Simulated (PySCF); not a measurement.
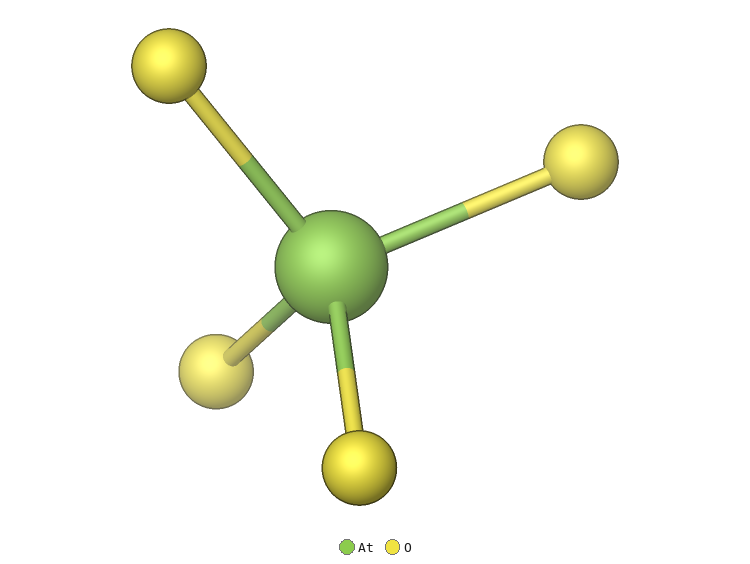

Distant atoms are faded towards the background colour. The species has charge −1 and is a spin singlet. Computed geometry: PBE0/def2-SVPD with core potentials optimisation.

Q: Which symmetry elements does this geometry have?

A: It has 4 C3 axes, 3 C2 axes, 3 S4 axes and 6 mirror planes, so the point group is Td. The group has 24 operations. The geometry is achiral, and symmetry forbids a dipole moment.

The run behind this (5 atoms in its input) took 21 s on 4 threads (processor not recorded).
